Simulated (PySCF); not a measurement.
# C₄H₆OSi: core binding energies at several levels of theory

Aim: compute the core binding energies of C₄H₆OSi (`[SiH3]c1ccco1`) at several levels, and see how far they spread and what each costs.

Programs: PySCF 2.14.0, with density-fitted response routines of our own. Each step states its level of theory. These are calculated values for one molecule in the gas phase, unless marked as measured. Atoms count from 0, in the outputs and in this text.

### Step 1. The starting structure

12 atoms, charge 0, multiplicity 1; geometry from: GFN2-xTB. The atoms were then displaced at random by about 0.01 Å, so the start is not that level's minimum.

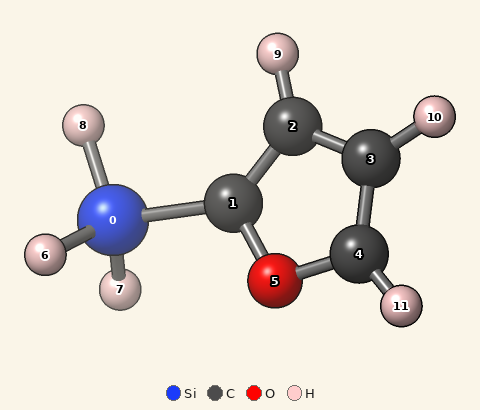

The starting geometry (silicon blue, carbon dark grey, oxygen red, hydrogen pink), atoms numbered.

### Step 2. Geometry optimisation at PBE0-D3(BJ)/def2-SVP

Job settings and geometry (Å):

```
{"job": {"xc": "PBE0", "basis": "def2-SVP", "d3": "d3bj", "grid": 1, "shake": 0.01, "kind": "geom"}, "charge": 0, "multiplicity": 1}
Si     2.160330     0.048370    -0.202080
C      0.270630     0.003420    -0.048000
C     -0.600050     0.039200     1.014230
C     -1.856670    -0.042560     0.498860
C     -1.745700    -0.131570    -0.859350
O     -0.451820    -0.089300    -1.190310
H      2.523960     1.236330    -1.011280
H      2.628380    -1.142960    -0.865070
H      2.685610     0.187950     1.165080
H     -0.302510     0.116310     2.064020
H     -2.818370    -0.049970     1.060480
H     -2.454110    -0.203490    -1.635600
```

On the command line:

```sh
> OMP_NUM_THREADS=1 python probes_run.py task.json out
```

One launch serves the whole session: the jobs run in the order shown.

The log of the run:

```text
step   0  E = -520.07380576  max force = 0.074585
step   1  E = -520.08035669  max force = 0.012222
step   2  E = -520.08059952  max force = 0.006041
step   3  E = -520.08042892  max force = 0.007856
step   4  E = -520.08069183  max force = 0.002209
step   5  E = -520.08070854  max force = 0.001626
step   6  E = -520.08071662  max force = 0.000274
optimisation converged
```

It took 33 s on 1 thread of Arm Neoverse V2, shared host; peak memory 0.51 GiB.

The steps of the relaxation: (the energy doesn't fall at every step)

| step | energy from step 0 (eV) | largest force component (eV/Å) |
| --- | --- | --- |
| 0 | 0.0000 | 3.8353 |
| 1 | -0.1783 | 0.6285 |
| 2 | -0.1849 | 0.3106 |
| 3 | -0.1802 | 0.4040 |
| 4 | -0.1874 | 0.1136 |
| 5 | -0.1878 | 0.0836 |
| 6 | -0.1881 | 0.0141 |

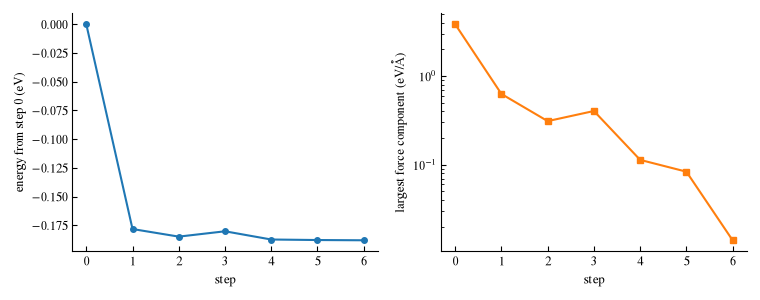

Energy and largest force along the relaxation.

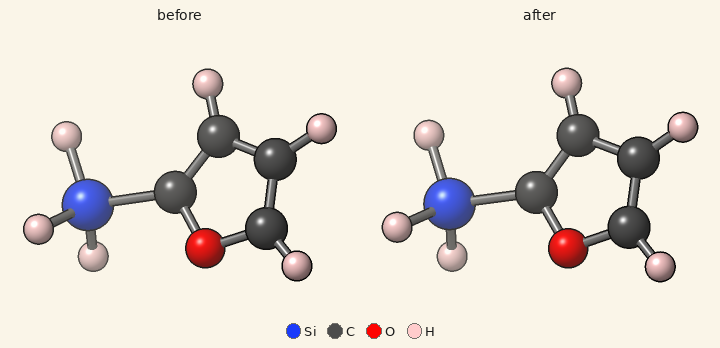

The geometry before (left) and after (right).

Close pairs (by a distance rule), those that changed most:

| bond | before (Å) | after (Å) | change (Å) |
| --- | --- | --- | --- |
| C2–C3 | 1.361 | 1.427 | +0.066 |
| Si0–H7 | 1.441 | 1.494 | +0.052 |
| C4–H11 | 1.053 | 1.088 | +0.034 |
| Si0–C1 | 1.897 | 1.866 | -0.031 |
| C3–H10 | 1.114 | 1.088 | -0.026 |
| Si0–H8 | 1.471 | 1.492 | +0.021 |
| Si0–H6 | 1.483 | 1.494 | +0.011 |
| C1–O5 | 1.355 | 1.364 | +0.009 |

The end geometry stands in the next job.

| at the end point | value |
| --- | --- |
| rotational constants (GHz, main isotopes) | 8.425, 1.983, 1.636 |
| dipole moment (D) | 1.01 |

### Step 3. Core holes by ΔSCF: SCAN, X2C

Job settings and geometry (Å):

```
{"job": {"kind": "xps"}, "charge": 0, "multiplicity": 1}
Si     2.092035     0.241387    -0.083704
C      0.233975     0.159637     0.061384
C     -0.611776     0.214413     1.140479
C     -1.941314     0.121247     0.630451
C     -1.808100     0.016142    -0.722783
O     -0.512166     0.037639    -1.073335
H      2.519137     1.437323    -0.870602
H      2.635768    -0.979246    -0.751380
H      2.631181     0.337410     1.304417
H     -0.311900     0.311855     2.182195
H     -2.872194     0.131225     1.193017
H     -2.525705    -0.076942    -1.534869
```

Method: delta-SCF UKS SCAN, pcX-2 on the ionised atom, pcseg-1 elsewhere, spin-free X2C.

The log of the run:

```text
ground state, core basis on atom 0 (Si), 160 functions
  cycle   1  E = -521.27981760  |g| = 4.25e-01
  cycle   2  E = -521.24293547  |g| = 5.81e-01
  cycle   3  E = -521.32232815  |g| = 9.06e-02
  cycle   4  E = -521.32359441  |g| = 4.77e-02
  cycle   5  E = -521.32408962  |g| = 1.64e-02
  cycle   6  E = -521.32414772  |g| = 7.86e-03
  cycle   7  E = -521.32416447  |g| = 1.38e-03
  cycle   8  E = -521.32416633  |g| = 8.57e-04
  cycle   9  E = -521.32416401  |g| = 1.27e-04
  E(ground) = -521.32375194 Eh
hole in Si 1s of atom 0
  cycle   1  E = -452.39581338  |g| = 4.35e+00
  cycle   2  E = -452.11237396  |g| = 2.25e+00
  cycle   3  E = -452.64769475  |g| = 1.12e+00
  cycle   4  E = -453.28679939  |g| = 5.56e-01
  cycle   5  E = -453.41415189  |g| = 2.73e-01
  cycle   6  E = -453.45155765  |g| = 6.63e-02
  cycle   7  E = -453.45324696  |g| = 3.15e-02
  cycle   8  E = -453.45352115  |g| = 1.95e-02
  cycle   9  E = -453.45369785  |g| = 2.79e-03
  cycle  10  E = -453.45370213  |g| = 1.72e-03
  cycle  11  E = -453.45370405  |g| = 4.50e-04
  E(ion) = -453.46143497 Eh   <S^2> = 0.7523   hole on atom = 1.000   binding energy = 1846.628 eV
hole in Si 2p of atom 0
  cycle   1  E = -517.05430512  |g| = 1.23e+00
  cycle   2  E = -516.80449653  |g| = 1.15e+00
  cycle   3  E = -517.24997553  |g| = 4.51e-01
  cycle   4  E = -517.35943982  |g| = 1.91e-01
  cycle   5  E = -517.37413902  |g| = 8.95e-02
  cycle   6  E = -517.37788859  |g| = 2.72e-02
  cycle   7  E = -517.37814823  |g| = 1.51e-02
  cycle   8  E = -517.37825444  |g| = 3.19e-03
  cycle   9  E = -517.37826026  |g| = 7.49e-04
  cycle  10  E = -517.37825940  |g| = 3.92e-04
  E(ion) = -517.38888080 Eh   <S^2> = 0.7522   hole on atom = 1.002   binding energy = 107.073 eV
  2p3/2 = 106.857 eV   2p1/2 = 107.480 eV
ground state, core basis on atom 1 (C), 149 functions
  cycle   1  E = -521.23551490  |g| = 6.10e-02
  cycle   2  E = -521.23556051  |g| = 2.07e-02
  cycle   3  E = -521.23554771  |g| = 2.29e-02
  cycle   4  E = -521.23566313  |g| = 9.51e-03
  cycle   5  E = -521.23568593  |g| = 1.81e-03
  cycle   6  E = -521.23568863  |g| = 2.39e-04
  E(ground) = -521.27712995 Eh
hole in C 1s of atom 1
  cycle   1  E = -509.94543327  |g| = 1.52e+00
  cycle   2  E = -508.38724248  |g| = 2.34e+00
  cycle   3  E = -510.38345161  |g| = 5.46e-01
  cycle   4  E = -510.43097248  |g| = 4.28e-01
  cycle   5  E = -510.53132494  |g| = 1.12e-01
  cycle   6  E = -510.53614124  |g| = 4.84e-02
  cycle   7  E = -510.53715034  |g| = 2.65e-02
  cycle   8  E = -510.53745119  |g| = 8.38e-03
  cycle   9  E = -510.53751438  |g| = 3.74e-03
  cycle  10  E = -510.53756666  |g| = 2.65e-03
  cycle  11  E = -510.53759094  |g| = 2.15e-03
  cycle  12  E = -510.53760533  |g| = 9.66e-04
  cycle  13  E = -510.53760731  |g| = 3.48e-04
  E(ion) = -510.57758096 Eh   <S^2> = 0.7957   hole on atom = 1.000   binding energy = 291.150 eV
ground state, core basis on atom 2 (C), 149 functions
  cycle   1  E = -521.23261472  |g| = 5.98e-02
  cycle   2  E = -521.23235047  |g| = 3.93e-02
  cycle   3  E = -521.23234858  |g| = 3.87e-02
  cycle   4  E = -521.23271543  |g| = 1.10e-02
  cycle   5  E = -521.23274315  |g| = 1.15e-03
  cycle   6  E = -521.23274242  |g| = 5.71e-04
  cycle   7  E = -521.23274512  |g| = 1.06e-04
  E(ground) = -521.27436711 Eh
hole in C 1s of atom 2
  cycle   1  E = -509.97882358  |g| = 1.52e+00
  cycle   2  E = -508.96523055  |g| = 2.02e+00
  cycle   3  E = -510.39961174  |g| = 5.80e-01
  cycle   4  E = -510.44342587  |g| = 5.07e-01
  cycle   5  E = -510.55724177  |g| = 9.57e-02
  cycle   6  E = -510.56011316  |g| = 4.36e-02
  cycle   7  E = -510.56101189  |g| = 1.33e-02
  cycle   8  E = -510.56112454  |g| = 6.04e-03
  cycle   9  E = -510.56115771  |g| = 4.04e-03
  cycle  10  E = -510.56118229  |g| = 3.34e-03
  cycle  11  E = -510.56119832  |g| = 1.27e-03
  cycle  12  E = -510.56120327  |g| = 5.71e-04
  cycle  13  E = -510.56120325  |g| = 2.60e-04
  E(ion) = -510.60178250 Eh   <S^2> = 0.7881   hole on atom = 1.000   binding energy = 290.416 eV
ground state, core basis on atom 3 (C), 149 functions
  cycle   1  E = -521.23285290  |g| = 5.96e-02
  cycle   2  E = -521.23263159  |g| = 3.73e-02
  cycle   3  E = -521.23269205  |g| = 3.34e-02
  cycle   4  E = -521.23295904  |g| = 8.22e-03
  cycle   5  E = -521.23297823  |g| = 5.26e-04
  cycle   6  E = -521.23297857  |g| = 3.85e-04
  E(ground) = -521.27473383 Eh
hole in C 1s of atom 3
  cycle   1  E = -509.98122675  |g| = 1.51e+00
  cycle   2  E = -509.01880661  |g| = 2.00e+00
  cycle   3  E = -510.35700039  |g| = 6.56e-01
  cycle   4  E = -510.44850005  |g| = 4.90e-01
  cycle   5  E = -510.55537514  |g| = 8.81e-02
  cycle   6  E = -510.55789440  |g| = 3.48e-02
  cycle   7  E = -510.55848837  |g| = 1.44e-02
  cycle   8  E = -510.55861178  |g| = 7.95e-03
  cycle   9  E = -510.55867544  |g| = 4.03e-03
  cycle  10  E = -510.55871640  |g| = 3.77e-03
  cycle  11  E = -510.55873706  |g| = 1.48e-03
  cycle  12  E = -510.55874047  |g| = 5.84e-04
  cycle  13  E = -510.55873988  |g| = 1.98e-04
  E(ion) = -510.59949643 Eh   <S^2> = 0.7922   hole on atom = 1.000   binding energy = 290.488 eV
ground state, core basis on atom 4 (C), 149 functions
  cycle   1  E = -521.23471127  |g| = 6.01e-02
  cycle   2  E = -521.23441923  |g| = 4.06e-02
  cycle   3  E = -521.23440075  |g| = 4.16e-02
  cycle   4  E = -521.23481600  |g| = 1.17e-02
  cycle   5  E = -521.23484673  |g| = 1.04e-03
  cycle   6  E = -521.23484646  |g| = 6.18e-04
  cycle   7  E = -521.23484679  |g| = 8.24e-05
  E(ground) = -521.27655693 Eh
hole in C 1s of atom 4
  cycle   1  E = -509.93355468  |g| = 1.51e+00
  cycle   2  E = -508.22501437  |g| = 2.39e+00
  cycle   3  E = -510.35773741  |g| = 5.61e-01
  cycle   4  E = -510.37990541  |g| = 5.19e-01
  cycle   5  E = -510.51630837  |g| = 8.85e-02
  cycle   6  E = -510.51931349  |g| = 2.67e-02
  cycle   7  E = -510.51949188  |g| = 2.05e-02
  cycle   8  E = -510.51970471  |g| = 7.47e-03
  cycle   9  E = -510.51974770  |g| = 4.36e-03
  cycle  10  E = -510.51978897  |g| = 2.58e-03
  cycle  11  E = -510.51981577  |g| = 1.55e-03
  cycle  12  E = -510.51982510  |g| = 1.06e-03
  cycle  13  E = -510.51982630  |g| = 3.86e-04
  E(ion) = -510.56016284 Eh   <S^2> = 0.7924   hole on atom = 1.000   binding energy = 291.608 eV
ground state, core basis on atom 5 (O), 149 functions
  cycle   1  E = -521.25934553  |g| = 1.04e-01
  cycle   2  E = -521.25662245  |g| = 1.25e-01
  cycle   3  E = -521.25882978  |g| = 6.94e-02
  cycle   4  E = -521.25984363  |g| = 1.14e-02
  cycle   5  E = -521.25987639  |g| = 1.74e-03
  cycle   6  E = -521.25987755  |g| = 8.46e-04
  cycle   7  E = -521.25987783  |g| = 2.11e-04
  E(ground) = -521.29962755 Eh
hole in O 1s of atom 5
  cycle   1  E = -500.58685244  |g| = 2.23e+00
  cycle   2  E = -499.55499838  |g| = 2.50e+00
  cycle   3  E = -501.07127970  |g| = 8.23e-01
  cycle   4  E = -501.17880035  |g| = 6.46e-01
  cycle   5  E = -501.41710956  |g| = 8.02e-02
  cycle   6  E = -501.41947639  |g| = 2.58e-02
  cycle   7  E = -501.41958326  |g| = 2.12e-02
  cycle   8  E = -501.41982833  |g| = 4.41e-03
  cycle   9  E = -501.41984069  |g| = 1.90e-03
  cycle  10  E = -501.41984538  |g| = 9.47e-04
  cycle  11  E = -501.41984753  |g| = 6.62e-04
  cycle  12  E = -501.41984879  |g| = 4.34e-04
  E(ion) = -501.45959064 Eh   <S^2> = 0.7639   hole on atom = 1.000   binding energy = 539.875 eV
```

Wall time 45 s (1 thread of Arm Neoverse V2, shared host); peak memory 0.51 GiB.

The holes in one table. −ε is the ground-state orbital energy:

| hole | stands for | environment | ΔSCF (eV; 2p as the shell's mean) | −ε (eV) | ⟨S²⟩ |
| --- | --- | --- | --- | --- | --- |
| Si1s on Si0 | Si0 | silicon bonded to C, 3 H | 1846.63 | 1793.4 | 0.752 |
| Si2p on Si0 | Si0 | silicon bonded to C, 3 H | 107.06 | 96.3 | 0.752 |
| C1s on C1 | C1 | substituted aromatic carbon next to the ring oxygen | 291.15 | 274.9 | 0.796 |
| C1s on C2 | C2 | aromatic CH | 290.42 | 273.9 | 0.788 |
| C1s on C3 | C3 | aromatic CH | 290.49 | 273.8 | 0.792 |
| C1s on C4 | C4 | aromatic CH next to the ring oxygen | 291.61 | 275.2 | 0.792 |
| O1s on O5 | O5 | aromatic ring oxygen | 539.87 | 518.5 | 0.764 |

With the spin-orbit splitting: Si0 2p3/2 106.86, 2p1/2 107.48 eV. The table gives each 2p level as the mean over the whole 2p shell (two parts 2p3/2, one part 2p1/2), which differs a little from the single hole in the log.

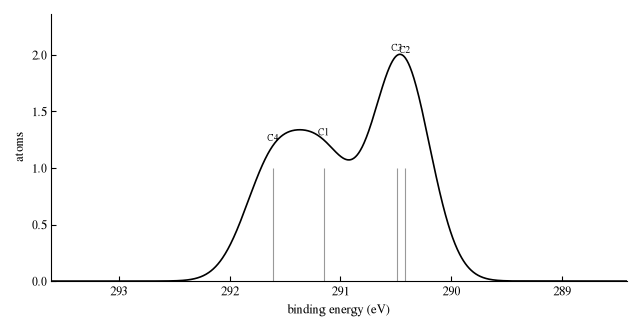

The C1s photoelectron lines, weighted by the number of atoms. Lines are broadened to a width of 0.60 eV (Gaussian).

### Step 4. X-ray photoelectron lines: B3LYP, X2C

Settings changed since step 3:

```diff
@@ -1,2 +1,2 @@
-{"job": {"kind": "xps"}, "charge": 0, "multiplicity": 1}
+{"job": {"kind": "xps", "xc": "B3LYP"}, "charge": 0, "multiplicity": 1}
 Si     2.092035     0.241387    -0.083704
```

Level: delta-SCF UKS B3LYP, pcX-2 on the ionised atom, pcseg-1 elsewhere, spin-free X2C.

The log of the run:

```text
ground state, core basis on atom 0 (Si), 160 functions
  cycle   1  E = -521.39762253  |g| = 4.07e-01
  cycle   2  E = -521.37050684  |g| = 5.65e-01
  cycle   3  E = -521.43371947  |g| = 8.26e-02
  cycle   4  E = -521.43453315  |g| = 4.78e-02
  cycle   5  E = -521.43505283  |g| = 1.24e-02
  cycle   6  E = -521.43508844  |g| = 4.19e-03
  cycle   7  E = -521.43509403  |g| = 2.65e-04
  E(ground) = -521.43481443 Eh
hole in Si 1s of atom 0
  cycle   1  E = -452.54447667  |g| = 4.39e+00
  cycle   2  E = -452.79430187  |g| = 2.03e+00
  cycle   3  E = -453.33716173  |g| = 7.04e-01
  cycle   4  E = -453.54252382  |g| = 3.78e-01
  cycle   5  E = -453.61232007  |g| = 1.38e-01
  cycle   6  E = -453.62113874  |g| = 3.40e-02
  cycle   7  E = -453.62159784  |g| = 1.30e-02
  cycle   8  E = -453.62165801  |g| = 6.02e-03
  cycle   9  E = -453.62167555  |g| = 4.52e-04
  E(ion) = -453.62135253 Eh   <S^2> = 0.7518   hole on atom = 1.000   binding energy = 1845.298 eV
hole in Si 2p of atom 0
  cycle   1  E = -517.17272673  |g| = 1.22e+00
  cycle   2  E = -517.12543490  |g| = 1.01e+00
  cycle   3  E = -517.45061517  |g| = 2.92e-01
  cycle   4  E = -517.49285326  |g| = 1.28e-01
  cycle   5  E = -517.49976330  |g| = 5.22e-02
  cycle   6  E = -517.50100679  |g| = 1.37e-02
  cycle   7  E = -517.50108328  |g| = 5.23e-03
  cycle   8  E = -517.50109690  |g| = 8.32e-04
  cycle   9  E = -517.50109690  |g| = 3.09e-04
  E(ion) = -517.50077885 Eh   <S^2> = 0.7523   hole on atom = 1.002   binding energy = 107.051 eV
  2p3/2 = 106.835 eV   2p1/2 = 107.454 eV
ground state, core basis on atom 1 (C), 149 functions
  cycle   1  E = -521.37298141  |g| = 4.84e-02
  cycle   2  E = -521.37269391  |g| = 4.35e-02
  cycle   3  E = -521.37304527  |g| = 2.37e-02
  cycle   4  E = -521.37318207  |g| = 4.69e-03
  cycle   5  E = -521.37318612  |g| = 1.40e-03
  cycle   6  E = -521.37318717  |g| = 2.95e-04
  E(ground) = -521.37262188 Eh
hole in C 1s of atom 1
  cycle   1  E = -510.08852526  |g| = 1.53e+00
  cycle   2  E = -508.88826612  |g| = 2.19e+00
  cycle   3  E = -510.57974564  |g| = 4.30e-01
  cycle   4  E = -510.62608389  |g| = 2.92e-01
  cycle   5  E = -510.67017329  |g| = 7.27e-02
  cycle   6  E = -510.67236776  |g| = 2.48e-02
  cycle   7  E = -510.67264455  |g| = 1.12e-02
  cycle   8  E = -510.67269426  |g| = 3.50e-03
  cycle   9  E = -510.67270333  |g| = 1.04e-03
  cycle  10  E = -510.67270828  |g| = 6.87e-04
  cycle  11  E = -510.67270756  |g| = 3.15e-04
  E(ion) = -510.67213693 Eh   <S^2> = 0.7676   hole on atom = 1.000   binding energy = 291.175 eV
ground state, core basis on atom 2 (C), 149 functions
  cycle   1  E = -521.37050518  |g| = 4.70e-02
  cycle   2  E = -521.37020991  |g| = 4.18e-02
  cycle   3  E = -521.37048286  |g| = 2.49e-02
  cycle   4  E = -521.37063244  |g| = 6.62e-03
  cycle   5  E = -521.37064127  |g| = 7.19e-04
  cycle   6  E = -521.37064186  |g| = 2.74e-04
  E(ground) = -521.37023375 Eh
hole in C 1s of atom 2
  cycle   1  E = -510.12068948  |g| = 1.52e+00
  cycle   2  E = -509.33420582  |g| = 1.92e+00
  cycle   3  E = -510.60062959  |g| = 4.57e-01
  cycle   4  E = -510.63348879  |g| = 3.76e-01
  cycle   5  E = -510.69333532  |g| = 5.77e-02
  cycle   6  E = -510.69452038  |g| = 1.98e-02
  cycle   7  E = -510.69470630  |g| = 5.81e-03
  cycle   8  E = -510.69472560  |g| = 2.76e-03
  cycle   9  E = -510.69473218  |g| = 1.13e-03
  cycle  10  E = -510.69473418  |g| = 9.68e-04
  cycle  11  E = -510.69473541  |g| = 2.56e-04
  E(ion) = -510.69441083 Eh   <S^2> = 0.7649   hole on atom = 1.000   binding energy = 290.504 eV
ground state, core basis on atom 3 (C), 149 functions
  cycle   1  E = -521.37089742  |g| = 4.36e-02
  cycle   2  E = -521.37084702  |g| = 2.21e-02
  cycle   3  E = -521.37087840  |g| = 1.84e-02
  cycle   4  E = -521.37095575  |g| = 4.39e-03
  cycle   5  E = -521.37096058  |g| = 3.33e-04
  E(ground) = -521.37053537 Eh
hole in C 1s of atom 3
  cycle   1  E = -510.12336174  |g| = 1.52e+00
  cycle   2  E = -509.38621146  |g| = 1.90e+00
  cycle   3  E = -510.58187919  |g| = 4.97e-01
  cycle   4  E = -510.62910757  |g| = 3.79e-01
  cycle   5  E = -510.69069282  |g| = 5.81e-02
  cycle   6  E = -510.69190154  |g| = 1.98e-02
  cycle   7  E = -510.69209078  |g| = 5.97e-03
  cycle   8  E = -510.69210961  |g| = 2.79e-03
  cycle   9  E = -510.69211701  |g| = 9.47e-04
  cycle  10  E = -510.69211831  |g| = 7.12e-04
  cycle  11  E = -510.69211919  |g| = 3.19e-04
  E(ion) = -510.69182699 Eh   <S^2> = 0.7645   hole on atom = 1.000   binding energy = 290.582 eV
ground state, core basis on atom 4 (C), 149 functions
  cycle   1  E = -521.37279667  |g| = 4.62e-02
  cycle   2  E = -521.37258222  |g| = 3.71e-02
  cycle   3  E = -521.37278835  |g| = 2.24e-02
  cycle   4  E = -521.37291121  |g| = 5.10e-03
  cycle   5  E = -521.37291684  |g| = 6.10e-04
  cycle   6  E = -521.37291776  |g| = 2.54e-04
  E(ground) = -521.37239631 Eh
hole in C 1s of atom 4
  cycle   1  E = -510.07456276  |g| = 1.52e+00
  cycle   2  E = -508.91991990  |g| = 2.16e+00
  cycle   3  E = -510.55500024  |g| = 4.39e-01
  cycle   4  E = -510.58905086  |g| = 3.47e-01
  cycle   5  E = -510.65107075  |g| = 6.50e-02
  cycle   6  E = -510.65272074  |g| = 1.57e-02
  cycle   7  E = -510.65284724  |g| = 5.53e-03
  cycle   8  E = -510.65286450  |g| = 3.27e-03
  cycle   9  E = -510.65287107  |g| = 1.49e-03
  cycle  10  E = -510.65287427  |g| = 8.92e-04
  cycle  11  E = -510.65287439  |g| = 3.33e-04
  E(ion) = -510.65236445 Eh   <S^2> = 0.7675   hole on atom = 1.000   binding energy = 291.707 eV
ground state, core basis on atom 5 (O), 149 functions
  cycle   1  E = -521.39656445  |g| = 7.06e-02
  cycle   2  E = -521.39598434  |g| = 6.47e-02
  cycle   3  E = -521.39642155  |g| = 4.15e-02
  cycle   4  E = -521.39674667  |g| = 5.83e-03
  cycle   5  E = -521.39675594  |g| = 5.17e-04
  cycle   6  E = -521.39675740  |g| = 1.65e-04
  E(ground) = -521.39640137 Eh
hole in O 1s of atom 5
  cycle   1  E = -500.73572523  |g| = 2.24e+00
  cycle   2  E = -499.97395914  |g| = 2.40e+00
  cycle   3  E = -501.38738030  |g| = 6.11e-01
  cycle   4  E = -501.43226382  |g| = 4.94e-01
  cycle   5  E = -501.56396225  |g| = 5.34e-02
  cycle   6  E = -501.56492801  |g| = 1.48e-02
  cycle   7  E = -501.56501369  |g| = 7.79e-03
  cycle   8  E = -501.56504111  |g| = 2.23e-03
  cycle   9  E = -501.56504355  |g| = 4.27e-04
  E(ion) = -501.56448463 Eh   <S^2> = 0.7574   hole on atom = 1.000   binding energy = 539.654 eV
```

Run time: 51 s. Hardware: 1 thread of Arm Neoverse V2, shared host; peak memory 0.61 GiB.

Binding energies by hole, beside the orbital energy of the ground state; the difference holds orbital relaxation and, for a density functional, its self-interaction error:

| hole | stands for | environment | ΔSCF (eV; 2p as the shell's mean) | −ε (eV) | ⟨S²⟩ |
| --- | --- | --- | --- | --- | --- |
| Si1s on Si0 | Si0 | silicon bonded to C, 3 H | 1845.30 | 1803.0 | 0.752 |
| Si2p on Si0 | Si0 | silicon bonded to C, 3 H | 107.04 | 98.9 | 0.752 |
| C1s on C1 | C1 | substituted aromatic carbon next to the ring oxygen | 291.18 | 278.2 | 0.768 |
| C1s on C2 | C2 | aromatic CH | 290.50 | 277.2 | 0.765 |
| C1s on C3 | C3 | aromatic CH | 290.58 | 277.2 | 0.764 |
| C1s on C4 | C4 | aromatic CH next to the ring oxygen | 291.71 | 278.5 | 0.768 |
| O1s on O5 | O5 | aromatic ring oxygen | 539.65 | 522.8 | 0.757 |

With the spin-orbit splitting: Si0 2p3/2 106.84, 2p1/2 107.45 eV. The table gives each 2p level as the mean over the whole 2p shell (two parts 2p3/2, one part 2p1/2), which differs a little from the single hole in the log.

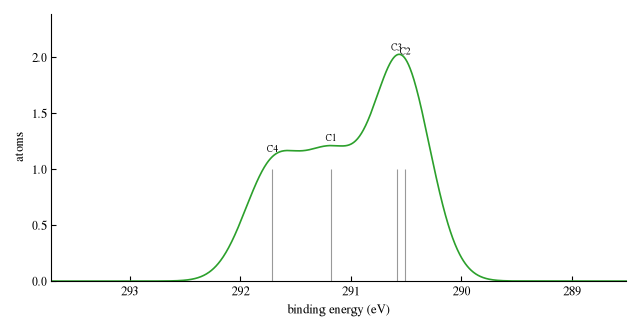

The C1s photoelectron lines, weighted by the number of atoms. Lines are broadened to a width of 0.60 eV (Gaussian).

(Part 1 of 4 ends here.)
